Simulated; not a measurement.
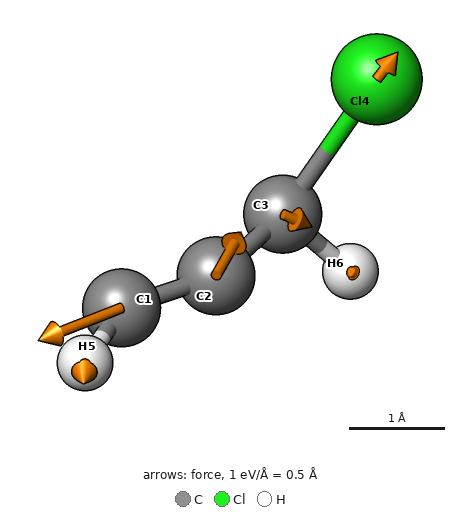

Starting geometry of C₃H₂Cl (charge −1) with the computed forces as orange arrows. The picture is a ball-and-stick view, seen from a free direction.

The run was meant to prepare an end point of a later path (inversion) calculation, from a guessed geometry; whether the relaxed structure still is that end point isn't judged here.

The calculation used RKS B3LYP-D4/cc-pVDZ.

Input file:
```yaml
crystal:
  periodic: [false, false, false]
  atoms:
    - { symbol: C, position_ang: [0.39674, 0.75377, -1.3196] }
    - { symbol: C, position_ang: [0.17964, 0.07572, -0.3167] }
    - { symbol: C, position_ang: [0.0912, -0.19261, 1.02925] }
    - { symbol: Cl, position_ang: [-1.66109, -0.30777, 1.61145] }
    - { symbol: H, position_ang: [0.42818, 0.78517, -2.38101] }
    - { symbol: H, position_ang: [0.56532, -1.11428, 1.37662] }
total_charge: -1
basis:
  gaussian: { orbitals: cc-pVDZ }
hamiltonian:
  xc: b3lyp
  dispersion: d4
relax:
  f_tol: 0.015
  max_steps: 40
```

Launched with:
```bash
dft run input.yaml --threads 1 --pin off --max-ram 2048MiB --backend cpu --events-out ev --progress --plain --runs-dir out
```

### What follows when this structure is relaxed?

It isn't relaxed: the largest force vector, on C1, is 2.18 eV/Å. The final displacements have little in common with the starting forces (cosine between the two patterns 0.29). The largest move after the best rigid fit is that of C3, 0.31 Å. By element the largest moves are C 0.31 Å, H 0.25 Å, Cl 0.07 Å. Among the contacts that change: C1–C2 1.230 → 1.294 Å, C1–H5 1.062 → 1.110 Å, C2–C3 1.375 → 1.333 Å, C3–H6 1.093 → 1.088 Å. Among the angles between lasting bonds that change: C2–C1–H5 146.7° → 116.8°, C1–C2–C3 156.5° → 172.9°, C2–C3–H6 116.6° → 129.3°. Over 14 accepted moves (16 points after the start) the energy falls by 33.0 kJ/mol. Largest force component: 1.8 eV/Å at the start, 0.011 eV/Å at the end. The line search rejected the trial steps at points 3, 14 of the run, counted from 0.

The B3LYP-D4/cc-pVDZ relaxation behind this (6 atoms in its input) took 22 s (wall time) on one thread of Intel Xeon 6975P-C (Granite Rapids). The host was shared with other jobs. The program was a development build.
